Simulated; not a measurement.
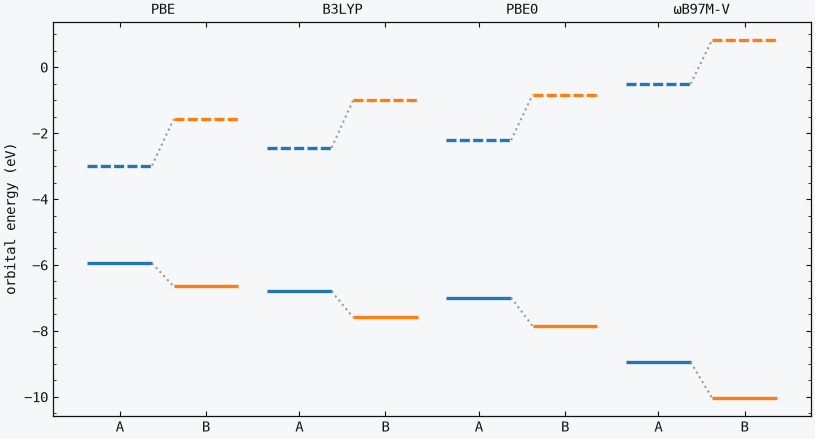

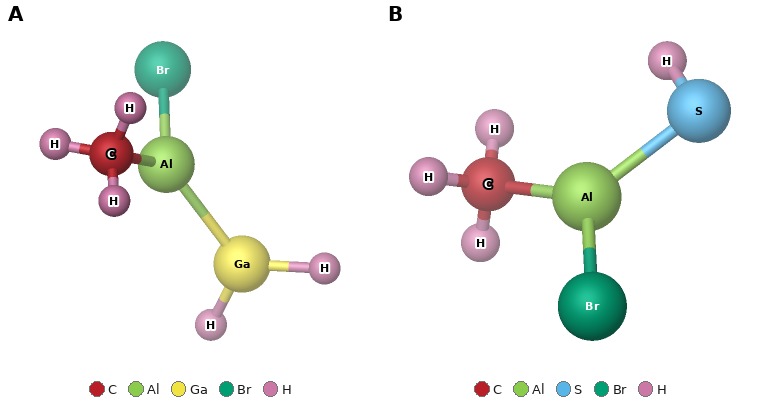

One change: A, CH₅AlBrGa (SMILES [CH3][Al]([GaH2])[Br]), becomes B, CH₄AlBrS (SMILES [CH3][Al]([SH])[Br]). GaH₂ on Al is replaced by SH. HOMO (solid) and LUMO (dashed) computed in def2-TZVPP at PBE0-D4/def2-TZVP geometries, both minima by their frequencies, gas phase. Empty levels above zero depend strongly on the basis.

What does the change do to HOMO and LUMO?

Answer. PBE: the HOMO falls by 0.70 eV, the LUMO rises by 1.40 eV, and the separation goes from 2.96 to 5.06 eV. B3LYP: the HOMO falls by 0.79 eV, the LUMO rises by 1.44 eV, and the separation goes from 4.36 to 6.58 eV. PBE0: the HOMO falls by 0.87 eV, the LUMO rises by 1.38 eV, and the separation goes from 4.77 to 7.03 eV. ωB97M-V: the HOMO falls by 1.09 eV, the LUMO rises by 1.34 eV, and the separation goes from 8.44 to 10.88 eV.

Do the functionals agree on the effect?

Answer. They agree on the direction for both levels; the HOMO shift lies between −1.09 and −0.70 eV and the LUMO shift between 1.34 and 1.44 eV, while the separations themselves differ by up to 5.8 eV between functionals.
